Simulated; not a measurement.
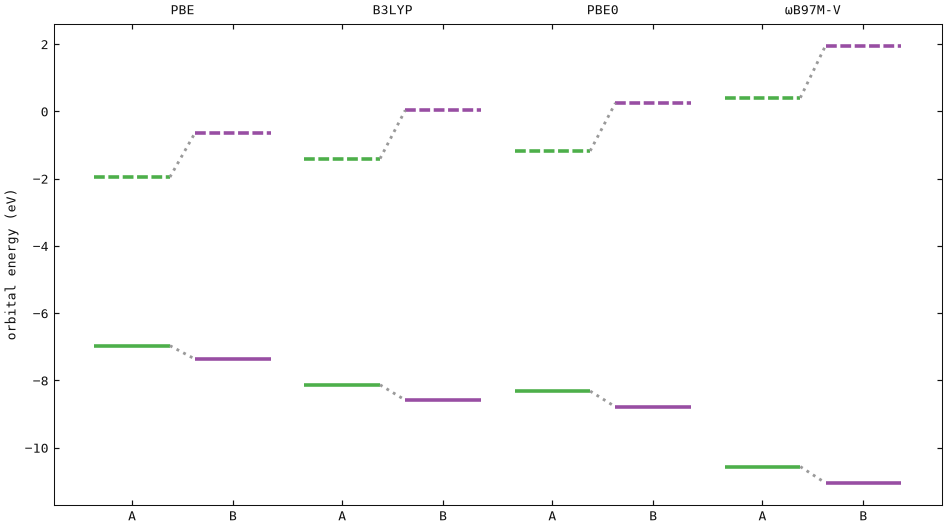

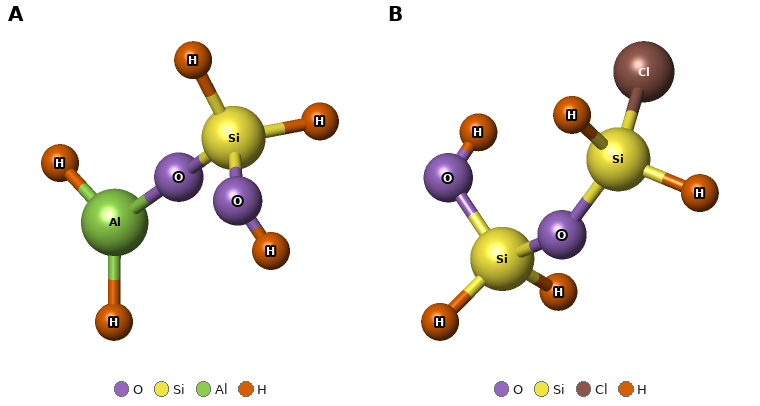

One change: A, AlSiH₅O₂ (SMILES O[SiH2][O][AlH2]), becomes B, Si₂H₅O₂Cl (SMILES O[SiH2]O[SiH2]Cl). AlH₂ on O is replaced by SiH₂Cl (bound through Si). HOMO (solid) and LUMO (dashed) computed in def2-TZVPP at PBE0-D4/def2-TZVP geometries, both minima by their frequencies, gas phase. Empty levels above zero depend strongly on the basis.

> What does the change do to HOMO and LUMO?

PBE: the HOMO falls by 0.40 eV, the LUMO rises by 1.32 eV, and the separation goes from 5.01 to 6.73 eV. B3LYP: the HOMO falls by 0.45 eV, the LUMO rises by 1.44 eV, and the separation goes from 6.73 to 8.62 eV. PBE0: the HOMO falls by 0.47 eV, the LUMO rises by 1.42 eV, and the separation goes from 7.14 to 9.03 eV. ωB97M-V: the HOMO falls by 0.49 eV, the LUMO rises by 1.55 eV, and the separation goes from 10.97 to 13.00 eV.

> Do the functionals agree on the effect?

They agree on the direction for both levels; the HOMO shift lies between −0.49 and −0.40 eV and the LUMO shift between 1.32 and 1.55 eV, while the separations themselves differ by up to 6.3 eV between functionals.

Note: one conformer of each flexible molecule.
